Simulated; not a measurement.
TaHBrCl4F: several calculations on one system

## 1. Relaxation

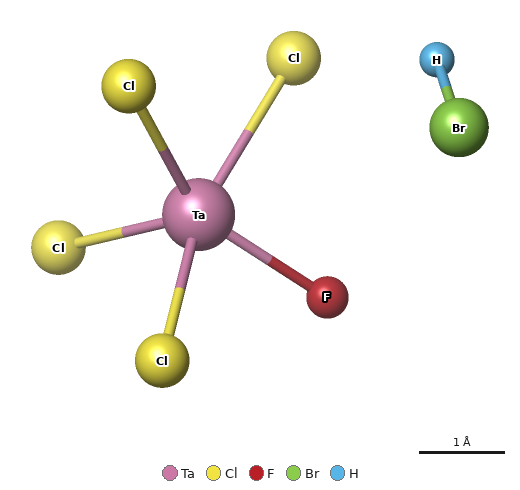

TaHBrCl₄F, before the relaxation. Style: ball-and-stick. Shown from a free direction.

The run was meant to prepare an end point of a later path (reaction) calculation, from a guessed geometry; whether the relaxed structure still is that end point isn't judged here.

The calculation used RKS PBE/def2-SVP.

Input
```yaml
crystal:
  periodic: [false, false, false]
  atoms:
    - { symbol: Ta, position_ang: [-0.154395, 0.127832, 0.111538] }
    - { symbol: Cl, position_ang: [2.218085, 0.696461, 0.259512] }
    - { symbol: Cl, position_ang: [-0.228938, 0.090913, 2.43157] }
    - { symbol: F, position_ang: [0.374328, -0.840654, -1.416777] }
    - { symbol: Cl, position_ang: [-0.978903, 2.137884, -0.5407] }
    - { symbol: Cl, position_ang: [-2.121674, -1.12763, 0.052118] }
    - { symbol: Br, position_ang: [1.836571, -3.022854, 1.066568] }
    - { symbol: H, position_ang: [2.640726, -1.757151, 0.90127] }
basis:
  gaussian: { orbitals: def2-SVP }
hamiltonian:
  xc: pbe
relax:
  f_tol: 0.03
  max_steps: 50
output:
  orbitals: {}
```

Run as
```bash
dft run input.yaml --threads 4 --pin off --max-ram 5120MiB --backend cpu --events-out ev --progress --plain --runs-dir out
```

Predict the outcome.

Answer. The energy falls by 3.61 kcal/mol in 11 geometry steps. The largest force component goes from 1.1 to 0.012 eV/Å. The atom that moves furthest after the best rigid fit is Br7 (0.62 Å). Largest moves by element: Br 0.62 Å, Cl 0.44 Å, H 0.29 Å, F 0.22 Å, Ta 0.14 Å. Near-neighbour distances that change, for instance: Ta1–Br7 3.847 → 3.152 Å, Ta1–Cl2 2.444 → 2.359 Å, Br7–H8 1.509 → 1.441 Å, Ta1–Cl3 2.322 → 2.340 Å. New bonds form, among them: Ta1–Br7 (3.85 → 3.15 Å). Bond angles that change, for instance: Cl3–Ta1–F4 144.2° → 159.4°, F4–Ta1–Cl5 108.9° → 100.0°, Cl3–Ta1–Cl5 106.8° → 100.6°.

The structure at the end:

```xyz
8

Ta   -0.0291    0.0690    0.1468
Cl    2.2211    0.7600    0.2956
Cl   -0.2036    0.2828    2.4706
F     0.4374   -0.6652   -1.5373
Cl   -1.0448    1.9897   -0.5270
Cl   -1.8273   -1.4322    0.1687
Br    1.3619   -2.6516    0.9223
H     2.6702   -2.0477    0.9253
```

After the run, drawn alike:

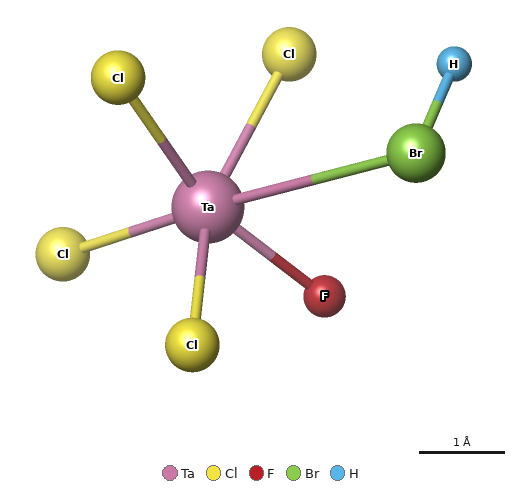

Limits of the set-up: the start holds two separate molecules, 2.6 Å apart at their closest, whose relative position is a soft coordinate and is computed without a dispersion correction.

## 2. Relaxation

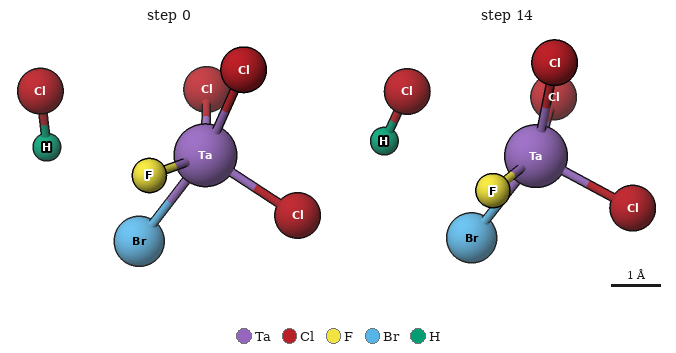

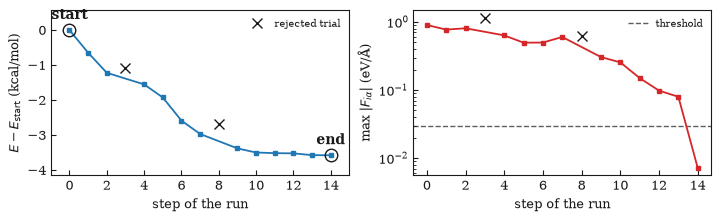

First and last geometry of a relaxation of TaHBrCl$_{4}$F, with the history of the run. A ball-and-stick model, seen at a tilt.

The run was meant to prepare an end point of a later path (reaction) calculation, from a guessed geometry; whether the relaxed structure still is that end point isn't judged here.

All numbers below come from an electronic-structure code, RKS PBE/def2-SVP. Set-up: no spin polarisation; force threshold 0.03 eV/Å; at most 50 steps.

Question: What do the curves and the structures tell?

Answer: It converged. A Cl atom moves most after the best rigid fit: 0.61 Å. Largest moves by element: Cl 0.61 Å, F 0.33 Å, H 0.19 Å, Ta 0.16 Å, Br 0.14 Å. Some distances before and after: Cl–Ta 3.668 → 2.976 Å, Br–Ta 2.623 → 2.532 Å, Cl–H 1.341 → 1.308 Å, Cl–Ta 2.309 → 2.339 Å. Among the angles between lasting bonds that change: Cl–Ta–F 138.4° → 159.9°, F–Ta–Cl 111.1° → 99.7°, Cl–Ta–Br 168.3° → 157.3°. Over 12 accepted moves (14 points after the start) the energy falls by 3.58 kcal/mol. The largest force component goes from 0.9 to 0.0072 eV/Å. The line search rejected the trial steps at points 3, 8 of the run, counted from 0.

```json
{"step": "0", "E − E(0), kcal/mol": "0.00", "largest force component, eV/Å": "0.9019", "note": ""}
{"step": "1", "E − E(0), kcal/mol": "-0.65", "largest force component, eV/Å": "0.7703", "note": ""}
{"step": "2", "E − E(0), kcal/mol": "-1.22", "largest force component, eV/Å": "0.8066", "note": ""}
{"step": "3", "E − E(0), kcal/mol": "-1.09", "largest force component, eV/Å": "1.1582", "note": "rejected"}
{"step": "4", "E − E(0), kcal/mol": "-1.55", "largest force component, eV/Å": "0.6341", "note": ""}
{"step": "5", "E − E(0), kcal/mol": "-1.93", "largest force component, eV/Å": "0.4952", "note": ""}
{"step": "6", "E − E(0), kcal/mol": "-2.59", "largest force component, eV/Å": "0.4976", "note": ""}
{"step": "7", "E − E(0), kcal/mol": "-2.97", "largest force component, eV/Å": "0.6010", "note": ""}
{"step": "8", "E − E(0), kcal/mol": "-2.68", "largest force component, eV/Å": "0.6122", "note": "rejected"}
{"step": "9", "E − E(0), kcal/mol": "-3.38", "largest force component, eV/Å": "0.3046", "note": ""}
{"step": "10", "E − E(0), kcal/mol": "-3.50", "largest force component, eV/Å": "0.2547", "note": ""}
{"step": "11", "E − E(0), kcal/mol": "-3.51", "largest force component, eV/Å": "0.1498", "note": ""}
{"step": "12", "E − E(0), kcal/mol": "-3.52", "largest force component, eV/Å": "0.0980", "note": ""}
{"step": "13", "E − E(0), kcal/mol": "-3.57", "largest force component, eV/Å": "0.0795", "note": ""}
{"step": "14", "E − E(0), kcal/mol": "-3.58", "largest force component, eV/Å": "0.0072", "note": ""}
```

Limits of the set-up: the start holds two separate molecules, 2.7 Å apart at their closest, whose relative position is a soft coordinate and is computed without a dispersion correction.

## 3. Path

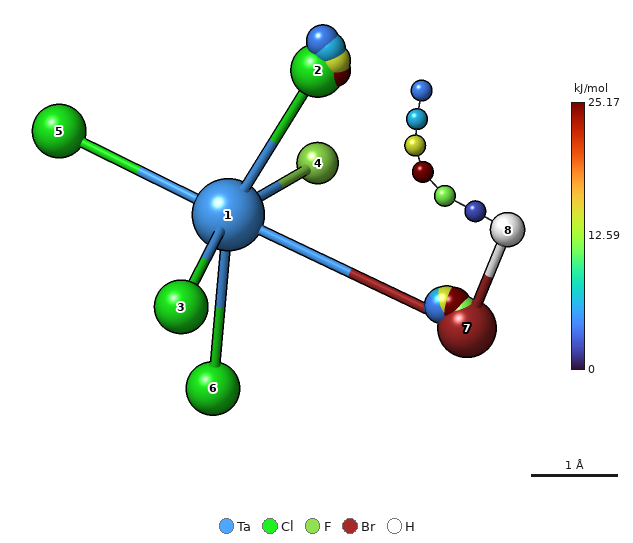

A search for the minimum-energy path of TaHBrCl₄F by the nudged elastic band. Images are numbered from 0 (start) to 6 (end). The start is drawn whole; smaller spheres mark the moving atoms (Cl, Br, H) in the later images, joined by lines and coloured by the energy of the image relative to the start. The picture is a ball-and-stick view, seen at a tilt.

These are results of RKS PBE/def2-SVP, not measurements. Settings: 5 movable images; climbing image; force threshold 0.03 eV/Å; iteration limit 60; starting path through a guess of the saddle point.

Question: Describe the path and its energy.

Answer: A hydrogen atom shifts from one atom to another. Breaking: Br7–H8 (1.44 → 1.70 at the top → 2.75 Å). Forming: Cl2–H8 (2.91 → 1.59 at the top → 1.31 Å). The highest point, image 3, lies 25.2 kJ/mol above the start and 20.9 kJ/mol above the end; the end is at +4.3 kJ/mol relative to the start. The band converged in 14 iterations. The largest component of the band force went from 3.9 to 0.013 eV/Å. The climbing image converged on the top of the path. Its vibrational analysis gives one imaginary mode (223i cm⁻¹), as a transition state must have.

Wall times: PBE/def2-SVP relaxation (2 runs, 8 atoms), 40 to 50 s each; PBE/def2-SVP vibrational analysis, 97 s; PBE/def2-SVP path search (8 atoms), 3.8 min. They ran on 4 threads of Arm Neoverse V2. The times give a sense of scale, and aren't a controlled comparison. The hosts were shared, so the times are rough. The program was a development build.
